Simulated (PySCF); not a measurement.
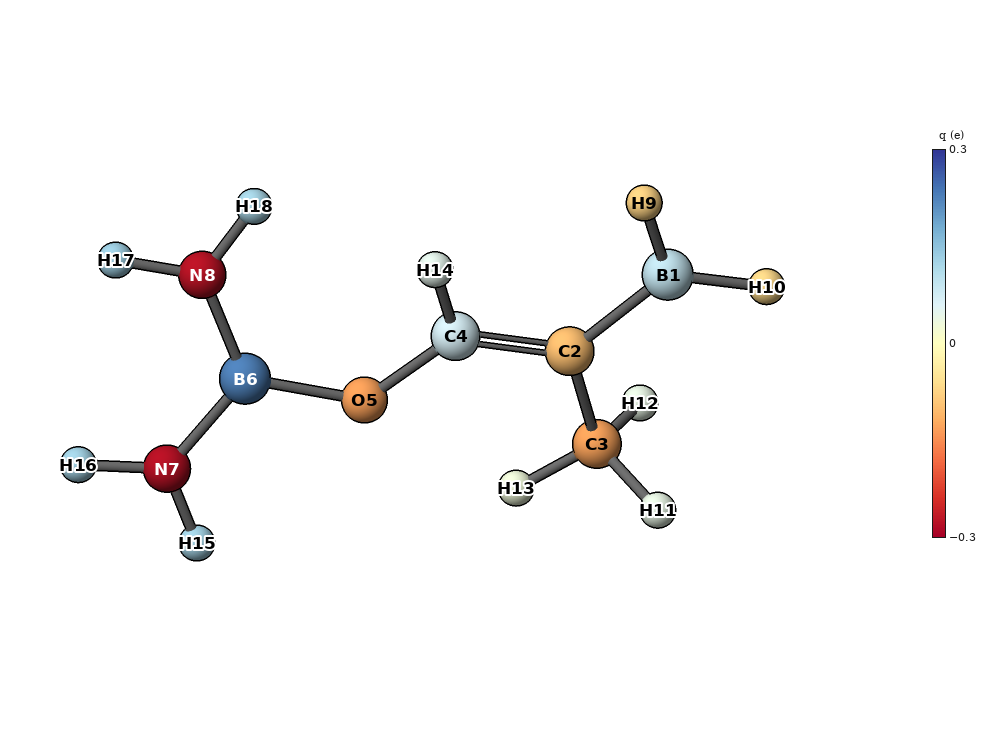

Atoms are coloured by their Hirshfeld charges. The geometry was computed by an optimisation with GFN2-xTB. No frequency run is at hand to confirm it as a minimum. Level of theory: PBE0/pcSseg-1, gas phase (PySCF 2.14.0).

Which atom carries the highest charge (most positive or least negative)?

Answer. B6 (0.22 e).

And the lowest?

Answer. N7 (−0.28 e).

Give the Hirshfeld charges atom by atom.

| atom | value (e) |
| --- | --- |
| B1 | 0.09 |
| C2 | −0.10 |
| C3 | −0.13 |
| C4 | 0.07 |
| O5 | −0.13 |
| B6 | 0.22 |
| N7 | −0.28 |
| N8 | −0.27 |
| H9 | −0.07 |
| H10 | −0.07 |
| H11 | 0.04 |
| H12 | 0.04 |
| H13 | 0.03 |
| H14 | 0.05 |
| H15 | 0.13 |
| H16 | 0.13 |
| H17 | 0.13 |
| H18 | 0.12 |

The geometry is semi-empirical. Around B such bond lengths and angles can be off by a tenth of an ångström or more and by several degrees, and values that hang on the shape move with them.

Timing: the PBE0/pcSseg-1 NMR shielding run behind this (18 atoms in its input) took 48 s of wall time on one thread of Arm Neoverse N1, with a peak memory of 0.76 GiB. The host was shared, so the time is rough.
